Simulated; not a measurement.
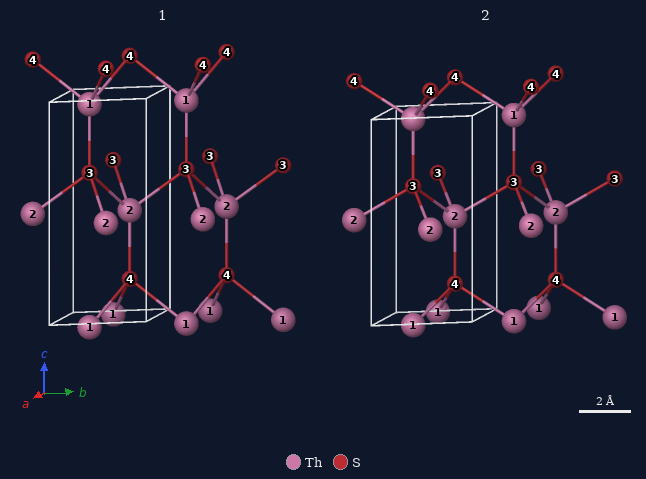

Two geometries of a crystal of ThS (built on the wurtzite type) (coarse preliminary run), drawn at one scale. One is the start of a relaxation, the other its converged end. A ball-and-stick model of the cell of the calculation, repeated 1 × 2 × 1 with one cell outlined, seen slightly off an axis.

Method: DFT PBEsol, scalar-relativistic, plane waves, PAW. Settings: plane-wave cutoff 420 eV; k-point mesh 6 × 6 × 4; occupations gaussian; smearing width 0.05 eV; no spin polarisation; cell relaxed at fixed volume; force threshold 0.04 eV/Å; at most 40 steps.

> Which geometry has the lower energy?

Structure 1 is the relaxed one. Case: volume 31.230 Å^3/atom. Over 5 accepted moves (6 points after the start) the energy falls by 13.8 meV per atom. Largest force component: 0.012 eV/Å at the start, 0.019 eV/Å at the end. The pressure goes from −3.96 to −6.43 GPa. The SCF was repeated once at an unchanged geometry on a basis and grid sized afresh for the cell, which shifted the energy by 0.2 meV per atom at most. The largest moves relative to the cell, 0.082 Å, are those of Th1, Th2, S3 and S4. Th2 goes along −c. By element the largest moves are Th 0.082 Å, S 0.082 Å. The drawn cell changes at constant volume: a = b 4.177 → 4.016 Å (−3.9 %), c 8.266 → 8.944 Å (+8.2 %). Some distances before and after: Th1–S4 2.806 → 2.885 Å, Th1–S3 2.699 → 2.756 Å. Bond angles that change, for instance: Th2–S3–Th2 96.2° → 88.2°, S4–Th1–S4 96.2° → 88.2°, Th1–S3–Th2 120.7° → 126.5°. The space group stays P6_3mc (No. 186). The run took about 100 core-seconds on a shared host.
